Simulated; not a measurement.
## Electronic structure of Ge₂P₄Pb in real space

```
Ge P Pb
1.0
    -3.29165   -0.00031   -0.08445
    -0.00191   -3.75386    0.09344
     0.29995    1.57786   11.34053
Ge P Pb
2 4 1
Direct
  0.76325 0.16070 0.22400
  0.81722 0.96106 0.83771
  0.86500 0.51244 0.97655
  0.39417 0.60514 0.11081
  0.97202 0.64298 0.42259
  0.46761 0.03167 0.41172
  0.27425 0.41833 0.64591
```

Space group P1; a cell that goes back to a database of computed crystals (as listed there, or changed since), not necessarily the ambient phase; started from the Nd2Sn4Rh-38 prototype, which need not be the ambient phase; changed on purpose from its base cell (shaken).

These are results of DFT, PBEsol, plane waves, PAW, not measurements.

The density is the valence pseudo-density of a PAW calculation; it isn't the true density close to the nuclei.

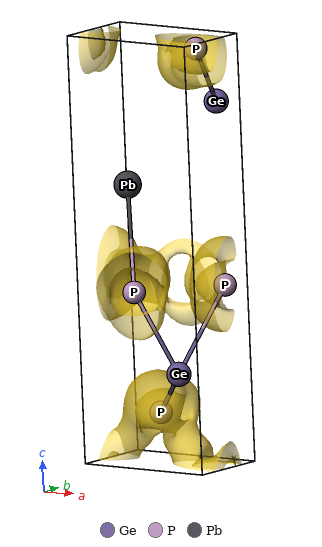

Figure 1. Isosurface of the electron localisation function at 0.7 (yellow), seen slightly off an axis. Only the valence region is drawn (cores and ρ < 0.01 e/Å³ removed). Sticks mark near contacts.

Identify the bonds, lone pairs and shells in this picture.

Answer. The ELF exceeds this value in channels that run through the cell in one direction, counted in one cell of 7 atoms. Regions shared between cells count once.


P–P (2.21 Å): the ELF peaks at about 0.85 between the atoms, as expected for localised, covalent bonding. Ge–P (2.44 Å): the ELF peaks at about 0.90 in the valence shell of P, 0.8 Å from its nucleus, and is about 0.75 at the midpoint.

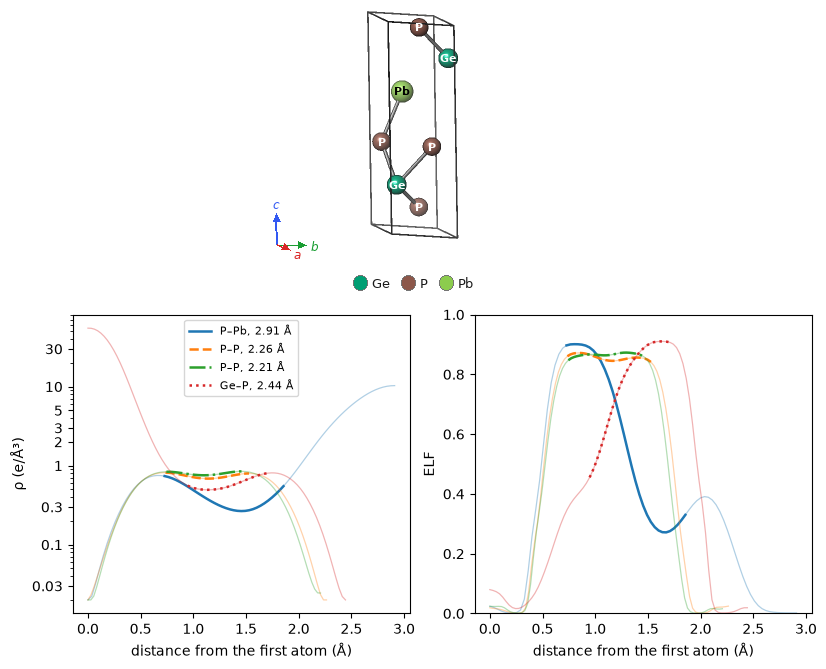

Figure 2. Valence pseudo-density and electron localisation function along straight lines between neighbouring atoms. Thin, pale parts lie inside the atomic spheres. The structure is drawn too.

What can be read from the curves?

Answer. P–Pb (2.91 Å): ρ is about 0.27 e/Å³ halfway; the ELF peaks at about 0.90 in the valence shell of P, 0.8 Å from its nucleus, and drops to about 0.25 between the two atoms.
P–P (2.26 Å): ρ is about 0.69 e/Å³ halfway; the ELF peaks at about 0.85 between the atoms (localised, covalent bonding).
P–P (2.21 Å): ρ is about 0.76 e/Å³ halfway; the ELF peaks at about 0.85 between the atoms (localised, covalent bonding).
Ge–P (2.44 Å): ρ at the midpoint is about 0.5 e/Å³; the ELF peaks at about 0.90 in the valence shell of P, 0.8 Å from its nucleus, and is about 0.75 at the midpoint.

The PBEsol relaxation behind this (7 atoms in its input) took 6.4 min of wall time on 4 threads of Arm Neoverse V2, with a peak memory of 0.84 GiB. Command: `dft run input.yaml --threads 4 --pin off --max-ram 4608MiB --backend cpu --events-out ev --progress --plain --runs-dir out`. The host was shared, and the program was a development build.
